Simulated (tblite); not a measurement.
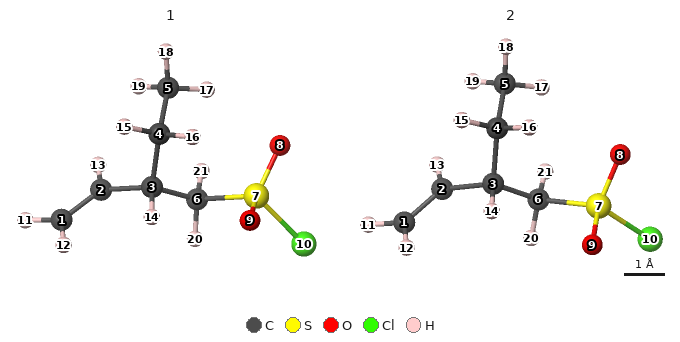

Two geometries of C$_{6}$H$_{11}$ClO$_{2}$S, drawn at one scale. One is the start of a relaxation, the other its converged end. The picture is a ball-and-stick view, seen face on.

Computed with GFN2-xTB geometry optimisation, gas phase (tblite 0.8.0). 

> Which geometry has the lower energy?

Structure 1 is the relaxed one. The largest move after the best rigid fit is that of O9, 0.66 Å. Largest moves by element: O 0.66 Å, Cl 0.29 Å, S 0.26 Å, H 0.26 Å, C 0.16 Å. Among the contacts that change: S7–O9 1.457 → 1.426 Å, C2–C3 1.533 → 1.505 Å, S7–O8 1.454 → 1.426 Å, C1–C2 1.340 → 1.319 Å. Among the angles between lasting bonds that change: C6–S7–Cl10 106.1° → 100.5°, C3–C6–S7 112.5° → 107.2°, H15–C4–H16 104.2° → 107.9°. After 92 geometry steps the energy has fallen by 0.241 eV. Cost: 0.99 s on 1 thread of Arm Neoverse V1, on a shared host.
